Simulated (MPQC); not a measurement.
# Two attempts at BHSF (SMILES F[B]S)

Aim: the energy of BHSF at ROSVWN4/MINI (Scaled).

The results are computed with MPQC 2.3.1.

2 further runs of the same task are left out: 2 set aside as unsound or not needed.

**1. The molecule**

The species is BHSF (4 atoms), meant as a doublet with charge 0. SMILES: `F[B]S`. The shape is that of a GFN2-xTB optimisation.

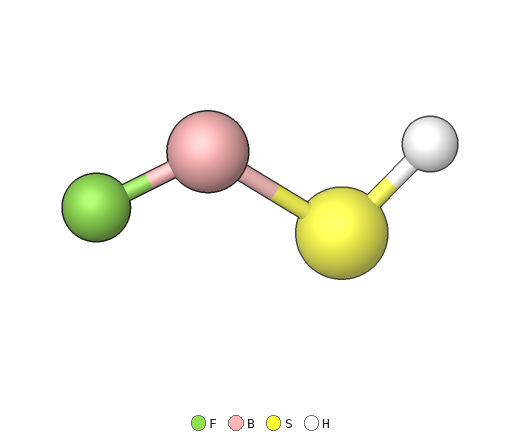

The structure, seen from a chosen angle (fluorine green, boron pink, sulfur yellow, hydrogen white).

**2. Try one**

job.in reads:

```
molecule<Molecule>: (
   symmetry = c1
   unit = angstrom
   { atoms geometry } = {
      F  [ 0.760730    -0.506270     1.617160 ]
      B  [ 0.510810     0.215070     0.548970 ]
      S  [ -0.672630    -0.357000    -0.646230 ]
      H  [ -0.598920     0.648210    -1.519900 ]
   }
)
basis<GaussianBasisSet>: (
   name = "MINI (Scaled)"
   molecule = $:molecule
)
mpqc: (
   checkpoint = no
   savestate = no
   restart = no
   do_energy = yes
   do_gradient = no
   optimize = no
   mole<HSOSKS>: (
      molecule = $:molecule
      basis = $:basis
      total_charge = 1
      multiplicity = 2
      memory = 1000000000
      print_evals = yes
      print_npa = yes
      maxiter = 60
      functional<StdDenFunctional>: ( name = "SVWN4" )
      integrator<RadialAngularIntegrator>: ( grid = xfine )
      guess_wavefunction<HSOSHF>: (
         molecule = $:molecule
         total_charge = 1
         multiplicity = 2
         memory = 1000000000
         value_accuracy = 1e-3
         basis<GaussianBasisSet>: (
            name = "STO-3G"
            molecule = $:molecule
         )
      )
   )
)
```

On the command line:

```sh
$ mpqc job.in > job.out
```

The log of the run:

```text
MPQC: Massively Parallel Quantum Chemistry
[...]
      HSOSSCF::init: Warning, there's a leftover electron.
        total_charge = 1
[...]
      HSOSSCF::init: total charge = 2
[...]
  HSOSSCF::init: Warning, there's a leftover electron.
    total_charge = 1
[...]
      iter     1 energy = -514.0442279872 delta = 4.88932e-01
[...]
  Integrated electron density error = -0.000001074524
  iter    22 energy = -517.3173666947 delta = 3.87113e-06
  Integrated electron density error = -0.000001074533
  iter    23 energy = -517.3173666941 delta = 2.36973e-06
  Integrated electron density error = -0.000001074540
  iter    24 energy = -517.3173666921 delta = 1.49046e-06
  Integrated electron density error = -0.000001074536
  iter    25 energy = -517.3173666957 delta = 1.00930e-06
[...]
  LUMO is    16   A =  -0.785632
  total scf energy = -517.3173666957
Value of the MolecularEnergy: -517.3173666957
[...]
        symmetry = c1
[...]
        nbasis = 20
[...]
```

Run time: 4.8 s. Hardware: 1 thread of Intel Xeon at 2.50GHz (Skylake/Cascade Lake), shared host; peak memory 0.18 GiB.

**3. What went wrong**

It ran to the end. The result can't be trusted all the same.

The fault: the charge typed isn't that of the species meant. To mend it: charge 0 in place of 1. That is the species meant; for the charge typed, the multiplicity would have to change.

**4. Try two**

mol.in reads:

```
% emacs should use -*- KeyVal -*- mode
molecule<Molecule>: (
   symmetry = c1
   unit = angstrom
   { atoms geometry } = {
      F  [ 0.760730    -0.506270     1.617160 ]
      B  [ 0.510810     0.215070     0.548970 ]
      S  [ -0.672630    -0.357000    -0.646230 ]
      H  [ -0.598920     0.648210    -1.519900 ]
   }
)
basis<GaussianBasisSet>: (
   name = "MINI (Scaled)"
   molecule = $:molecule
)
mpqc: (
   checkpoint = no
   savestate = no
   restart = no
   do_energy = yes
   do_gradient = no
   optimize = no
   mole<HSOSKS>: (
      molecule = $:molecule
      basis = $:basis
      total_charge = 0
      multiplicity = 2
      memory = 1000000000
      print_evals = yes
      print_npa = yes
      maxiter = 60
      functional<StdDenFunctional>: ( name = "SVWN4" )
      integrator<RadialAngularIntegrator>: ( grid = xfine )
      guess_wavefunction<HSOSHF>: (
         molecule = $:molecule
         total_charge = 0
         multiplicity = 2
         memory = 1000000000
         value_accuracy = 1e-3
         basis<GaussianBasisSet>: (
            name = "STO-3G"
            molecule = $:molecule
         )
      )
   )
)
```

On the command line:

```sh
$ mpqc mol.in > mol.out
```

The log of the run:

```text
MPQC: Massively Parallel Quantum Chemistry
[...]
      HSOSSCF::init: total charge = 0
[...]
      iter     1 energy = -515.1223529621 delta = 5.19449e-01
[...]
  Integrated electron density error = -0.002457706905
  iter     1 energy = -518.2439562560 delta = 5.31307e-01
  Integrated electron density error = -0.000526480838
  iter     2 energy = -518.2757468212 delta = 3.03056e-02
[...]
  Integrated electron density error = -0.000001171251
  iter    17 energy = -518.3836729097 delta = 1.25506e-05
  Integrated electron density error = -0.000001171250
  iter    18 energy = -518.3836729096 delta = 6.84222e-06
  Integrated electron density error = -0.000001171249
  iter    19 energy = -518.3836729089 delta = 3.31894e-06
  Integrated electron density error = -0.000001171249
  iter    20 energy = -518.3836729040 delta = 1.73951e-06
[...]
  LUMO is    17   A =  -0.047862
  total scf energy = -518.3836729040
Value of the MolecularEnergy: -518.3836729040
[...]
        symmetry = c1
[...]
        nbasis = 20
[...]
```

It took 4.2 s on 1 thread of Intel Xeon at 2.50GHz (Skylake/Cascade Lake), shared host; peak memory 0.18 GiB.

**5. What came out**

At ROSVWN4/MINI (Scaled):

| quantity | value |
| --- | --- |
| total energy | -518.38367 Eh |
